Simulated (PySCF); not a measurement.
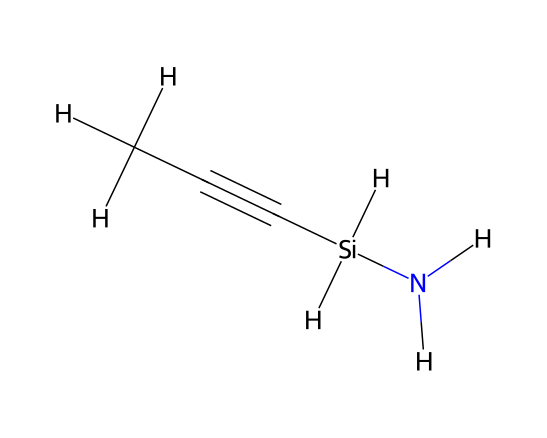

Structural formula above. Computed geometry: PBE0-D3(BJ)/def2-SVP optimisation. No frequency run is at hand to confirm it as a minimum.

Describe the 3D structure.

The molecule is C₃H₇NSi. As SMILES it reads `CC#C[SiH2]N`. It has no ring. Among its groups: alkyne, Si–H bond, Si–N bond. Coordination, clear cases only: 1 C tetrahedral; 2 C linear; 1 Si tetrahedral.

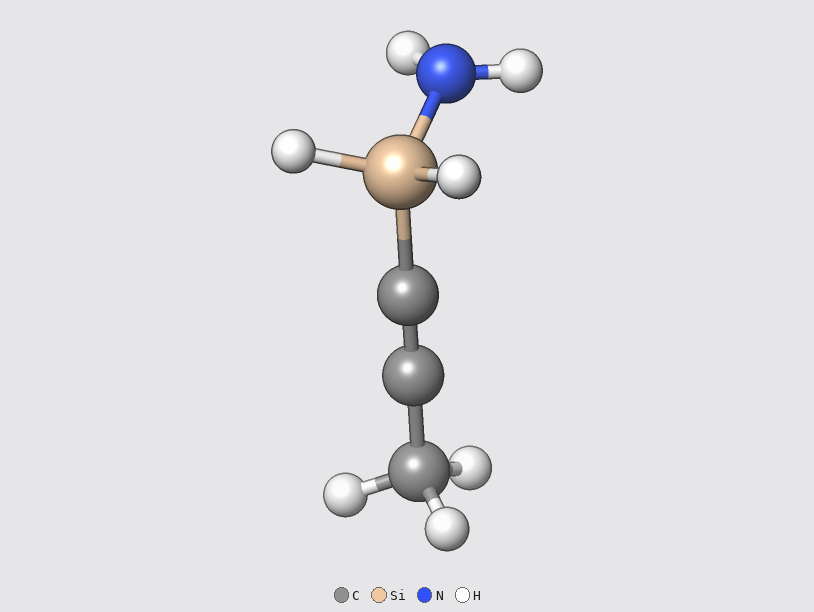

Cost: the PBE0-D3(BJ)/def2-SVP geometry optimisation behind this (12 atoms in its input) took 16 s on one thread (processor not recorded).
